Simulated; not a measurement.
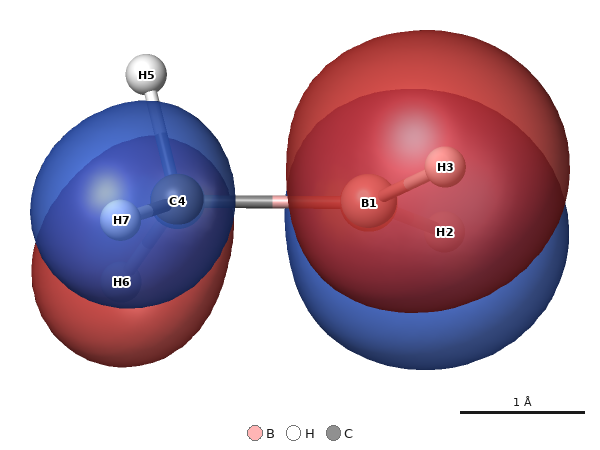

*CH5B. The HOMO at ±0.1 Å⁻³ᐟ² (blue and red are the two phases), seen from one side.*

Theory: RKS BHLYP-D4/def2-SVP.

```xyz
7

B    -0.0180    0.0177   -0.0137
H     0.0050    0.2419    1.1665
H     1.0106   -0.3010   -0.5466
C    -1.3546    0.0562   -0.8061
H    -1.7607   -0.9635   -0.6845
H    -2.1087    0.7317   -0.3949
H    -1.2481    0.2169   -1.8814
```

Where does this orbital lie, and at what energy?

Answer. Its weight (Hirshfeld) is mainly on B1 (about 35 %), H2 (about 20 %), H3 (about 20 %) and C4 (about 10 %). Its energy is −10.33 eV.

Timing: the BHLYP-D4/def2-SVP relaxation behind this (7 atoms in its input) took 12 s on one thread of Arm Neoverse V2, with a peak memory of 0.1 GiB. The host was shared, so the time is rough. The program was a development build.
